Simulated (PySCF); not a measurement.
**Run report: C7H12O3, NMR shielding calculation**

The run: NMR shielding calculation of C7H12O3. Method and program: GIAO PBE0/6-31G* NMR shielding, non-relativistic, gas phase (PySCF 2.14.0).

The geometry comes from this level: GFN2-xTB. Figures and captions count atoms from 1; the log counts them from 0 in places.

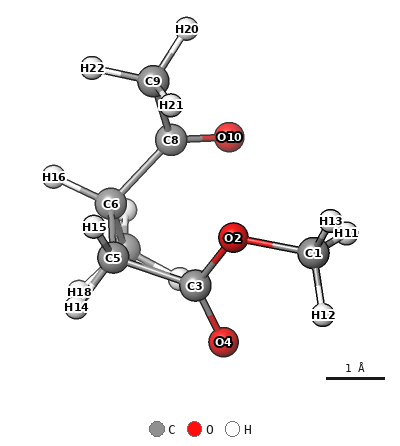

Figure 1. The structure (ball-and-stick view, seen at a tilt; atoms are numbered from 1 in the order of the input). Bond lengths as drawn: C–C 1.51 to 1.55 Å, C–H 1.09 to 1.10 Å and C–O 1.20 to 1.42 Å.

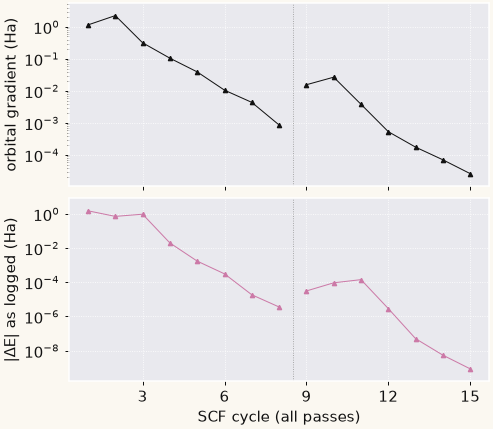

Figure 2. Convergence of the self-consistent field: orbital gradient and size of the energy change against the SCF cycle. The dotted line marks the change from a coarse to the final integration grid. The first 8 cycles use a coarse grid, the final grid takes over at cycle 9, and the field converges after 15 cycles in all.

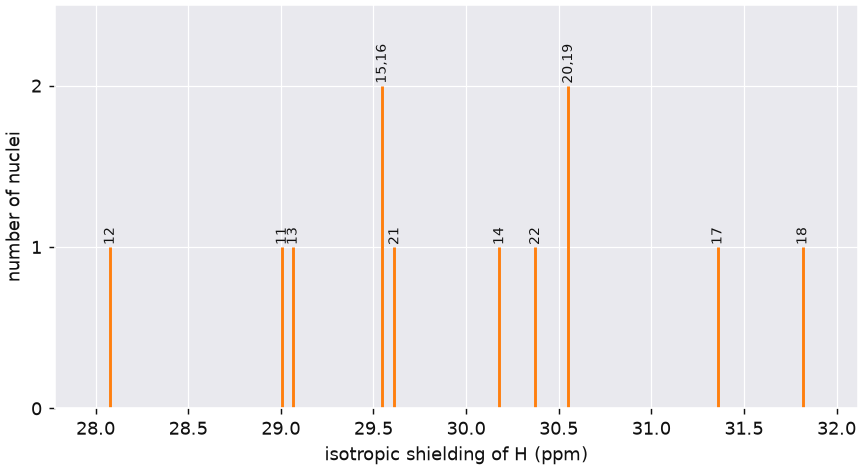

Figure 3. Isotropic shieldings of the hydrogen nuclei in this fixed geometry, labelled by atom number; shielding grows to the right, so chemical shift grows to the left. The least shielded is H12 (28.1 ppm), the most shielded H18 (31.8 ppm).

These pictures come from the run below.

### Input
```
{"job": {"xc": "PBE0", "basis": "6-31G*", "kind": "nmr", "pop": false}, "charge": 0, "multiplicity": 1}
C      2.666793     1.118657    -0.651234
O      1.634077     0.630009     0.196134
C      1.284259    -0.653157     0.037209
O      1.840854    -1.411843    -0.707906
C      0.092750    -0.992090     0.907005
C     -1.211334    -0.750391     0.114414
C     -1.373245    -1.777218    -1.001536
C     -1.200890     0.671948    -0.443933
C     -1.340409     1.765492     0.584729
O     -1.072990     0.902503    -1.617947
H      2.264087     1.306811    -1.648228
H      3.473894     0.387502    -0.722064
H      3.020388     2.044352    -0.204171
H      0.149535    -2.044663     1.184766
H      0.115146    -0.370503     1.801288
H     -2.049510    -0.836279     0.814472
H     -2.271182    -1.564751    -1.576606
H     -1.448819    -2.779088    -0.586323
H     -0.521283    -1.742431    -1.674742
H     -1.669538     2.683001     0.103775
H     -0.360909     1.944609     1.025095
H     -2.032083     1.486915     1.374509
```

The first line tells a small driver script what to run in PySCF; the rest is the geometry in Å.

Command:
```bash
OMP_NUM_THREADS=1 python <driver script> task.json out
```

### What the program printed
```
coarse grid: 18304 points
cycle   1  E = -498.8965311446  dE =  1.517e+00  |g| = 1.146e+00  |ddm| = 4.328e+00
cycle   2  E = -498.1819119617  dE =  7.146e-01  |g| = 2.239e+00  |ddm| = 2.966e+00
cycle   3  E = -499.1418335317  dE = -9.599e-01  |g| = 3.176e-01  |ddm| = 2.259e+00
cycle   4  E = -499.1617465393  dE = -1.991e-02  |g| = 1.050e-01  |ddm| = 3.310e-01
cycle   5  E = -499.1634722917  dE = -1.726e-03  |g| = 3.916e-02  |ddm| = 8.758e-02
cycle   6  E = -499.1637826040  dE = -3.103e-04  |g| = 1.055e-02  |ddm| = 3.722e-02
cycle   7  E = -499.1638011502  dE = -1.855e-05  |g| = 4.387e-03  |ddm| = 1.007e-02
cycle   8  E = -499.1638047296  dE = -3.579e-06  |g| = 8.646e-04  |ddm| = 4.119e-03
final grid: 176544 points
cycle   9  E = -499.0760132506  dE = -3.106e-05  |g| = 1.559e-02  |ddm| = 3.579e-02
cycle  10  E = -499.0759201247  dE =  9.313e-05  |g| = 2.683e-02  |ddm| = 3.239e-02
cycle  11  E = -499.0760626510  dE = -1.425e-04  |g| = 3.821e-03  |ddm| = 2.211e-02
cycle  12  E = -499.0760655349  dE = -2.884e-06  |g| = 5.349e-04  |ddm| = 3.093e-03
cycle  13  E = -499.0760655851  dE = -5.016e-08  |g| = 1.759e-04  |ddm| = 5.175e-04
cycle  14  E = -499.0760655905  dE = -5.430e-09  |g| = 7.079e-05  |ddm| = 1.788e-04
cycle  15  E = -499.0760655913  dE = -8.592e-10  |g| = 2.623e-05  |ddm| = 6.811e-05
converged SCF energy = -499.0760655913

GIAO shielding tensors (ppm)
atom      isotropic    diamagn.    paramagn.     s11        s22        s33       span
  0 C      146.737     244.101     -97.364    116.545    134.357    189.310     72.764
  1 O      166.867     399.483    -232.616      1.998    241.206    257.397    255.399
  2 C       36.091     249.343    -213.253    -53.642     68.369     93.544    147.186
  3 O      -66.142     400.159    -466.300   -344.454   -176.428    322.457    666.911
  4 C      157.730     251.456     -93.726    149.957    153.235    169.998     20.040
  5 C      151.259     246.767     -95.508    132.911    147.127    173.738     40.828
  6 C      180.680     248.486     -67.807    168.085    182.061    191.893     23.808
  7 C       -2.579     245.287    -247.866    -74.628    -48.442    115.332    189.960
  8 C      167.554     256.016     -88.462    147.733    155.422    199.507     51.774
  9 O     -269.763     399.290    -669.053   -835.216   -350.341    376.267   1211.484
 10 H       29.006      29.214      -0.208     24.121     28.124     34.775     10.653
 11 H       28.078      28.056       0.022     24.129     26.396     33.710      9.581
 12 H       29.065      28.746       0.319     25.209     27.480     34.506      9.297
 13 H       30.180      31.760      -1.580     27.714     28.322     34.503      6.789
 14 H       29.546      32.598      -3.052     27.634     28.650     32.354      4.719
 15 H       29.547      32.005      -2.458     24.721     30.198     33.721      9.000
 16 H       31.358      30.236       1.122     27.020     28.974     38.081     11.062
 17 H       31.817      30.680       1.137     27.894     29.626     37.931     10.037
 18 H       30.575      31.304      -0.729     26.434     30.500     34.791      8.357
 19 H       30.528      30.416       0.112     27.196     28.806     35.583      8.387
 20 H       29.614      32.246      -2.632     26.080     30.579     32.182      6.102
 21 H       30.374      31.650      -1.276     26.695     30.918     33.508      6.813
```

### Key numbers

- outcome: converged
- total energy: −499.076066 hartree
- HOMO: −6.94 eV
- LUMO: −0.13 eV
- dipole moment: 3.24 D
- isotropic shielding, C: −2.6 to 180.7 ppm
- isotropic shielding, O: −269.8 to 166.9 ppm
- isotropic shielding, H: 28.1 to 31.8 ppm
- hardware: 1 CPU thread, shared host
- wall time: 47 s
- peak memory: 0.81 GiB

Hardware used: one thread of Intel Xeon Platinum 8175M. The machine was shared with other jobs.
